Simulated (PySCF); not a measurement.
**Geometry relaxation of GePH₄Cl**

- system: GePH₄Cl
- method: PBE0-D3(BJ)/def2-SVP geometry optimisation, gas phase (PySCF 2.14.0)

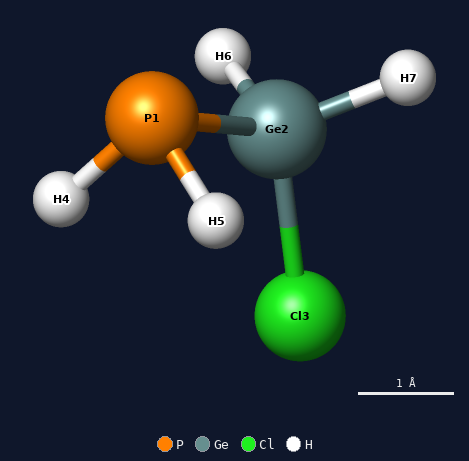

The input geometry (ball-and-stick view, seen at a tilt; atoms are numbered from 1 in the order of the input). Sticks mark near contacts.

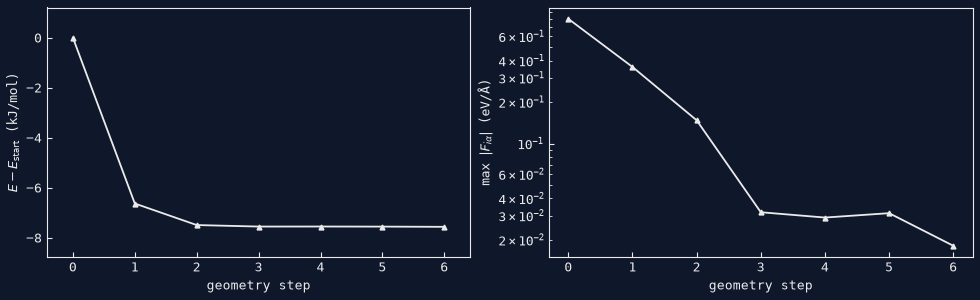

Progress of the relaxation, step by step (steps are counted from 0).

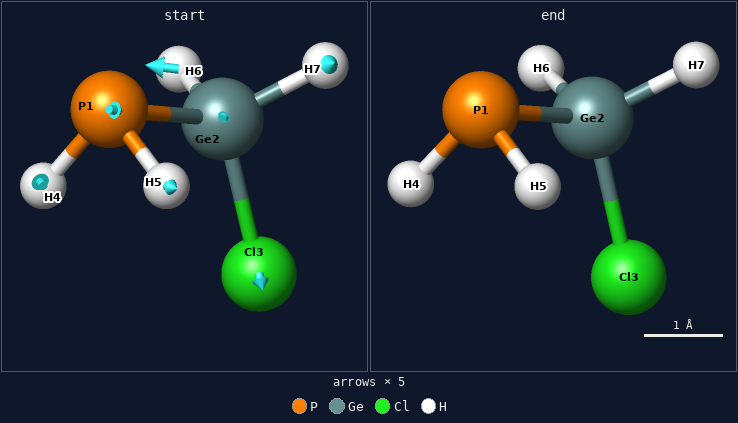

Before (left) and after (right) the relaxation, at one scale (ball-and-stick view, seen at a tilt). The teal arrows give the displacements, magnified 5 times. After 6 geometry steps the energy has fallen by 7.56 kJ/mol. The largest force component goes from 0.8 to 0.018 eV/Å. The atom that moves furthest after the best rigid fit is H6 (0.088 Å). By element the largest moves are H 0.088 Å, P 0.050 Å, Cl 0.047 Å, Ge 0.026 Å. Distances before and after: Ge2–Cl3 2.126 → 2.170 Å, P1–H5 1.398 → 1.428 Å, P1–Ge2 2.341 → 2.312 Å, Ge2–H6 1.514 → 1.537 Å. Among the angles that change: H6–Ge2–H7 106.0° → 111.4°, P1–Ge2–H6 113.1° → 110.1°, H4–P1–H5 90.7° → 93.6°. (Atoms are counted from 1 in the order of the input.)

The input that produced these results follows, with the program's output.

**The input**
```
{"job": {"xc": "PBE0", "basis": "def2-SVP", "d3": "d3bj", "grid": 1, "shake": 0.01, "kind": "geom"}, "charge": 0, "multiplicity": 1}
P      1.510610    -0.623420     0.301750
Ge    -0.777220    -0.208180     0.032200
Cl    -1.194200     1.745140    -0.697170
H      1.805540    -0.072510    -0.963530
H      1.678180     0.627330     0.903390
H     -1.439020    -1.147290    -0.953460
H     -1.549940    -0.350160     1.326890
```

The first line tells a small driver script what to run in PySCF; the rest is the geometry in Å.

Launch command:
```bash
OMP_NUM_THREADS=1 python <driver script> task.json out
```

**What the program printed**
```
step   0  E = -2879.94615830  max force = 0.015650
step   1  E = -2879.94868338  max force = 0.007000
step   2  E = -2879.94901136  max force = 0.002870
step   3  E = -2879.94903447  max force = 0.000617
step   4  E = -2879.94903389  max force = 0.000564
step   5  E = -2879.94903529  max force = 0.000607
step   6  E = -2879.94903856  max force = 0.000352
optimisation converged
```

**Trajectory as extended XYZ (Å, eV, eV/Å), 7 frames, from step=0 to step=6**
```
7
Properties=species:S:1:pos:R:3:forces:R:3 step=0 energy=-78367.32663
P     1.5106   -0.6234    0.3018   -0.5057  -0.4517  -0.0623
Ge   -0.7772   -0.2082    0.0322    0.3593  -0.5958   0.1679
Cl   -1.1942    1.7451   -0.6972   -0.0453   0.8048  -0.2511
H     1.8055   -0.0725   -0.9635    0.0850   0.0187  -0.4223
H     1.6782    0.6273    0.9034    0.1356   0.5648   0.4535
H    -1.4390   -1.1473   -0.9535    0.0078  -0.3556  -0.4002
H    -1.5499   -0.3502    1.3269   -0.0367   0.0148   0.5144
7
Properties=species:S:1:pos:R:3:forces:R:3 step=1 energy=-78367.39534
P     1.2318   -0.3667    0.0978    0.0553   0.1429   0.0051
Ge   -1.0642   -0.1753   -0.0953   -0.1795   0.2012  -0.0499
Cl   -1.5798    1.8347   -0.8184    0.0116  -0.3599   0.1378
H     1.4602    0.1762   -1.2065   -0.0191  -0.0400   0.0471
H     1.3507    0.9129    0.7370   -0.0196  -0.1440  -0.0516
H    -1.6208   -1.1933   -1.1212    0.0713   0.1564   0.1212
H    -1.7372   -0.3482    1.2901    0.0800   0.0434  -0.2096
7
Properties=species:S:1:pos:R:3:forces:R:3 step=2 energy=-78367.40427
P     1.2375   -0.3635    0.0950   -0.0146  -0.0003   0.0011
Ge   -1.0604   -0.1713   -0.0943   -0.0046   0.1476  -0.0471
Cl   -1.6102    1.8157   -0.8056    0.0055  -0.1275   0.0564
H     1.4611    0.1754   -1.2082    0.0000   0.0003  -0.0064
H     1.3549    0.9075    0.7356    0.0069  -0.0066  -0.0003
H    -1.6112   -1.1779   -1.1148    0.0071  -0.0104  -0.0235
H    -1.7311   -0.3456    1.2758   -0.0004  -0.0030   0.0198
7
Properties=species:S:1:pos:R:3:forces:R:3 step=3 energy=-78367.40489
P     1.2390   -0.3594    0.0907   -0.0158  -0.0168  -0.0019
Ge   -1.0592   -0.1691   -0.0938    0.0042   0.0317  -0.0097
Cl   -1.6304    1.8065   -0.7936   -0.0054  -0.0071   0.0117
H     1.4607    0.1792   -1.2127    0.0017   0.0082  -0.0096
H     1.3606    0.9090    0.7337    0.0078   0.0143   0.0041
H    -1.6038   -1.1756   -1.1180    0.0052  -0.0153  -0.0146
H    -1.7261   -0.3504    1.2773    0.0022  -0.0149   0.0200
7
Properties=species:S:1:pos:R:3:forces:R:3 step=4 energy=-78367.40488
P     1.2396   -0.3543    0.0852   -0.0053  -0.0025  -0.0031
Ge   -1.0590   -0.1689   -0.0927    0.0036  -0.0236   0.0091
Cl   -1.6466    1.8024   -0.7817   -0.0076   0.0290  -0.0030
H     1.4585    0.1861   -1.2182   -0.0002   0.0073  -0.0048
H     1.3648    0.9130    0.7305    0.0033   0.0074   0.0000
H    -1.5970   -1.1768   -1.1204    0.0023  -0.0044  -0.0032
H    -1.7196   -0.3612    1.2809    0.0039  -0.0133   0.0048
7
Properties=species:S:1:pos:R:3:forces:R:3 step=5 energy=-78367.40492
P     1.2404   -0.3494    0.0801    0.0041   0.0077  -0.0032
Ge   -1.0588   -0.1706   -0.0914    0.0019  -0.0312   0.0112
Cl   -1.6567    1.8004   -0.7725   -0.0051   0.0236  -0.0023
H     1.4557    0.1938   -1.2229   -0.0026   0.0053  -0.0016
H     1.3667    0.9170    0.7277   -0.0010   0.0004  -0.0023
H    -1.5927   -1.1788   -1.1215   -0.0005   0.0033   0.0019
H    -1.7140   -0.3721    1.2841    0.0031  -0.0091  -0.0037
7
Properties=species:S:1:pos:R:3:forces:R:3 step=6 energy=-78367.40501
P     1.2419   -0.3450    0.0757    0.0085   0.0100  -0.0023
Ge   -1.0582   -0.1734   -0.0900    0.0002  -0.0181   0.0067
Cl   -1.6623    1.7989   -0.7653   -0.0017   0.0059   0.0031
H     1.4526    0.2015   -1.2268   -0.0038   0.0044  -0.0007
H     1.3667    0.9207    0.7253   -0.0035  -0.0027  -0.0031
H    -1.5905   -1.1809   -1.1217   -0.0019   0.0060   0.0025
H    -1.7095   -0.3815    1.2864    0.0020  -0.0055  -0.0061
```

**Summary**

```json
{"quantity": "outcome", "value": "converged"}
{"quantity": "total energy", "value": "−2879.949039 hartree"}
{"quantity": "dipole moment", "value": "1.16 D"}
{"quantity": "point group", "value": "C1"}
{"quantity": "hardware", "value": "1 CPU thread, shared host"}
{"quantity": "wall time", "value": "33 s"}
{"quantity": "peak memory", "value": "0.36 GiB"}
```

Hardware used: one thread of Arm Neoverse N1. The machine was shared with other jobs.
